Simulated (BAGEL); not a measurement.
# triplet C2H4SSi: levels of theory compared

Aim: a comparison of 4 runs (UHF/STO-3G, ROHF/6-31G*, UHF/6-31G*, ROHF/cc-pVDZ) of triplet C2H4SSi. 

The calculation is run with BAGEL 1.2.2.

### 1 The structure to begin with

C2H4SSi has 8 atoms, charge 0, and is taken as a triplet. SMILES of the parent species: `[SiH3]C#CS`. Geometry: relaxed at PBE0-D4/def2-TZVP. That shape belongs to the parent species and isn't relaxed for this state.

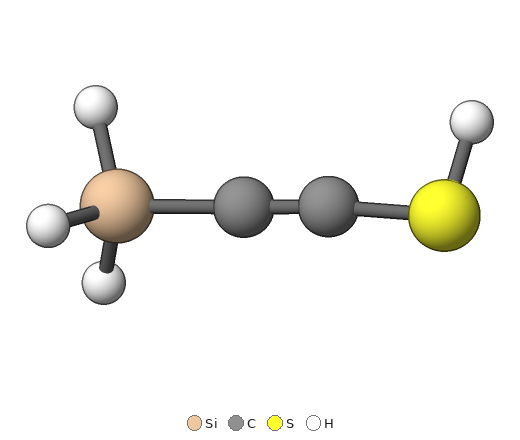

The structure, seen from a chosen angle (silicon light orange, carbon grey, sulfur yellow, hydrogen white).

### 2 A single-point energy at UHF/STO-3G (density fitting with qzvpp-jkfit) (run 1)

The input, calc.json:

```json
{ "bagel" : [

{
  "title" : "molecule",
  "basis" : "sto-3g",
  "df_basis" : "qzvpp-jkfit",
  "angstrom" : true,
  "geometry" : [
    { "atom" : "Si", "xyz" : [   -0.315300,    1.472200,   -0.615100 ] },
    { "atom" : "C", "xyz" : [   -0.112800,   -0.194000,    0.079300 ] },
    { "atom" : "C", "xyz" : [    0.040500,   -1.305700,    0.541200 ] },
    { "atom" : "S", "xyz" : [    0.116100,   -2.848300,    1.189600 ] },
    { "atom" : "H", "xyz" : [   -1.151000,    1.412300,   -1.840200 ] },
    { "atom" : "H", "xyz" : [   -0.967800,    2.361000,    0.378600 ] },
    { "atom" : "H", "xyz" : [    1.025200,    2.010600,   -0.955600 ] },
    { "atom" : "H", "xyz" : [    1.457300,   -2.965300,    1.166400 ] }
  ]
},
{
  "title" : "uhf",
  "charge" : 0,
  "nopen" : 2
},
{
  "title" : "print",
  "file" : "orbitals.molden",
  "orbitals" : true
}

]}
```

The run is started by

```
$ BAGEL_NUM_THREADS=1 BAGEL calc.json > calc.out
```

Output:

```text
* using 1 threads per process

  ===============================================================
  ===============================================================

  *** Geometry ***

  { "atom" : "Si", "xyz" : [     -0.595831,      2.782055,     -1.162371 ] },
  { "atom" : "C", "xyz" : [     -0.213161,     -0.366607,      0.149855 ] },
  { "atom" : "C", "xyz" : [      0.076534,     -2.467415,      1.022720 ] },
[... 4 lines of this table left out ...]
  { "atom" : "H", "xyz" : [      2.753898,     -5.603605,      2.204177 ] },

  Number of auxiliary basis functions:      478

  Since a DF basis is specified, we compute 2- and 3-index integrals:
    o Being stored without compression. Storage requirement is 0.004 GB

  Number of basis functions:       32
  Number of electrons      :       46

    * METHOD: MOLECULE                             0.15

  *** Open-shell HF ***

  === Nuclear Repulsion ===
   164.7210868156

      * DIIS with orbital gradients will be used.

  === UHF iteration (sto-3g) ===
      0       -755.54439240          0.01706393           0.04
      1       -755.59364257          0.00774873           0.03
      2       -755.60769213          0.00438857           0.03
[... 37 lines of this table left out ...]
     40       -755.62523100          0.00000001           0.03
    * SCF iteration converged.

    * S^2 (UHF) is 2.0218

    * Permanent dipole moment:
           (   -0.152425,     0.130063,    -0.050515) a.u.

    * METHOD: UHF                                  1.44

    * METHOD: PRINT                                0.00

  ===============================================================
```

It took 1.8 s on 1 thread of Intel Xeon Platinum 8488C (Sapphire Rapids), shared host.

### 3 The energy at ROHF/6-31G(d) (density fitting with qzvpp-jkfit, spherical functions) (run 2)

The input, input.json:

```json
{ "bagel": [

{
  "title": "molecule",
  "basis": "6-31gs.json",
  "df_basis": "qzvpp-jkfit",
  "angstrom": "true",
  "geometry": [
    { "atom": "Si", "xyz": [   -0.315300,    1.472200,   -0.615100 ] },
    { "atom": "C", "xyz": [   -0.112800,   -0.194000,    0.079300 ] },
    { "atom": "C", "xyz": [    0.040500,   -1.305700,    0.541200 ] },
    { "atom": "S", "xyz": [    0.116100,   -2.848300,    1.189600 ] },
    { "atom": "H", "xyz": [   -1.151000,    1.412300,   -1.840200 ] },
    { "atom": "H", "xyz": [   -0.967800,    2.361000,    0.378600 ] },
    { "atom": "H", "xyz": [    1.025200,    2.010600,   -0.955600 ] },
    { "atom": "H", "xyz": [    1.457300,   -2.965300,    1.166400 ] }
  ]
},
{ "title": "rohf", "charge": 0, "nopen": 2 },
{ "title": "print", "file": "orbitals.molden", "orbitals": "true" }

]}
```

The basis set 6-31G* is read from a file made from the Basis Set Exchange's data (not shown).

The run is started by

```
$ BAGEL_NUM_THREADS=1 BAGEL input.json > input.out
```

Output:

```text
* using 1 threads per process

  ===============================================================
  ===============================================================

  *** Geometry ***

  { "atom" : "Si", "xyz" : [     -0.595831,      2.782055,     -1.162371 ] },
  { "atom" : "C", "xyz" : [     -0.213161,     -0.366607,      0.149855 ] },
  { "atom" : "C", "xyz" : [      0.076534,     -2.467415,      1.022720 ] },
[... 4 lines of this table left out ...]
  { "atom" : "H", "xyz" : [      2.753898,     -5.603605,      2.204177 ] },

  Number of auxiliary basis functions:      478

  Since a DF basis is specified, we compute 2- and 3-index integrals:
    o Being stored without compression. Storage requirement is 0.020 GB

  Number of basis functions:       72
  Number of electrons      :       46

    * METHOD: MOLECULE                             0.21

  *** Open-shell HF ***

  === Nuclear Repulsion ===
   164.7210868156

      * DIIS with orbital gradients will be used.

  === ROHF iteration (6-31gs.json) ===
      0       -764.09073521          0.03196245           0.10
      1       -764.16665287          0.02380100           0.09
      2       -764.19305874          0.01878726           0.10
[... 35 lines of this table left out ...]
     38       -764.25324221          0.00000001           0.09
    * SCF iteration converged.

    * S^2 (ROHF) is 2.0000

    * Permanent dipole moment:
           (   -0.279275,     0.387343,    -0.152298) a.u.

    * METHOD: ROHF                                 3.81

    * METHOD: PRINT                                0.01

  ===============================================================
```

Wall time 4.5 s (1 thread of Intel Xeon Platinum 8488C (Sapphire Rapids), shared host); peak memory 0.1 GiB.

Run 3 isn't shown in full; the table further down has it.

### 4 A single-point energy at ROHF/cc-pVDZ (density fitting with qzvpp-jkfit) (run 4)

The input, job.json:

```json
{ "bagel" : [

{
  "title" : "molecule",
  "basis" : "cc-pvdz.json",
  "df_basis" : "qzvpp-jkfit",
  "angstrom" : "true",
  "geometry" : [
    { "atom" : "Si", "xyz" : [      -0.315300,       1.472200,      -0.615100 ] },
    { "atom" : "C", "xyz" : [      -0.112800,      -0.194000,       0.079300 ] },
    { "atom" : "C", "xyz" : [       0.040500,      -1.305700,       0.541200 ] },
    { "atom" : "S", "xyz" : [       0.116100,      -2.848300,       1.189600 ] },
    { "atom" : "H", "xyz" : [      -1.151000,       1.412300,      -1.840200 ] },
    { "atom" : "H", "xyz" : [      -0.967800,       2.361000,       0.378600 ] },
    { "atom" : "H", "xyz" : [       1.025200,       2.010600,      -0.955600 ] },
    { "atom" : "H", "xyz" : [       1.457300,      -2.965300,       1.166400 ] }
  ]
},

{
  "title" : "rohf",
  "nopen" : 2
},

{
  "title" : "print",
  "file" : "orbitals.molden",
  "orbitals" : "true"
}

]}
```

The basis set cc-pVDZ is read from a file made from the Basis Set Exchange's data (not shown).

The run is started by

```
$ BAGEL_NUM_THREADS=1 BAGEL job.json > job.out
```

Output:

```text
* using 1 threads per process

  ===============================================================
  ===============================================================

  *** Geometry ***

  { "atom" : "Si", "xyz" : [     -0.595831,      2.782055,     -1.162371 ] },
  { "atom" : "C", "xyz" : [     -0.213161,     -0.366607,      0.149855 ] },
  { "atom" : "C", "xyz" : [      0.076534,     -2.467415,      1.022720 ] },
[... 4 lines of this table left out ...]
  { "atom" : "H", "xyz" : [      2.753898,     -5.603605,      2.204177 ] },

  Number of auxiliary basis functions:      478

  Since a DF basis is specified, we compute 2- and 3-index integrals:
    o Being stored without compression. Storage requirement is 0.027 GB

  Number of basis functions:       84
  Number of electrons      :       46

    * METHOD: MOLECULE                             0.22

  *** Open-shell HF ***

  === Nuclear Repulsion ===
   164.7210868156

      * DIIS with orbital gradients will be used.

  === ROHF iteration (cc-pvdz.json) ===
      0       -764.07178989          0.03078795           0.12
      1       -764.14601006          0.02776077           0.12
      2       -764.17566747          0.02424632           0.12
[... 28 lines of this table left out ...]
     31       -764.29859452          0.00000001           0.12
    * SCF iteration converged.

    * S^2 (ROHF) is 2.0000

    * Permanent dipole moment:
           (   -0.300524,     0.460710,    -0.182324) a.u.

    * METHOD: ROHF                                 3.98

    * METHOD: PRINT                                0.01

  ===============================================================
```

It took 4.5 s on 1 thread of Intel Xeon Platinum 8488C (Sapphire Rapids), shared host; peak memory 0.12 GiB.

### 5 Overview of the runs

| run | level | energy (Eh) | dipole moment (D) | ⟨S²⟩ | wall time |
| --- | --- | --- | --- | --- | --- |
| 1 | UHF/STO-3G (density fitting with qzvpp-jkfit) | -755.625231 | 0.53 | 2.022 | 1.8 s |
| 2 | ROHF/6-31G* (density fitting with qzvpp-jkfit, spherical functions) | -764.253242 | 1.27 | 2.000 | 4.5 s |
| 3 | UHF/6-31G* (density fitting with qzvpp-jkfit, spherical functions) | -764.260210 | 1.26 | 2.024 | 4.5 s |
| 4 | ROHF/cc-pVDZ (density fitting with qzvpp-jkfit) | -764.298595 | 1.47 | 2.000 | 4.5 s |

### 6 What came out

| quantity | value |
| --- | --- |
| run 4: total energy | -764.29859 Eh |
| run 4: dipole moment | 1.47 D |
| run 4: ⟨S²⟩ | 2.000 |

In words: The dipole moment (its size) runs from 0.53 D (UHF/STO-3G) to 1.47 D (ROHF/cc-pVDZ). The two ends differ in method and basis. In run 1 the basis is minimal, so the values are rough. All runs together took 15 s, the longest 4.5 s.
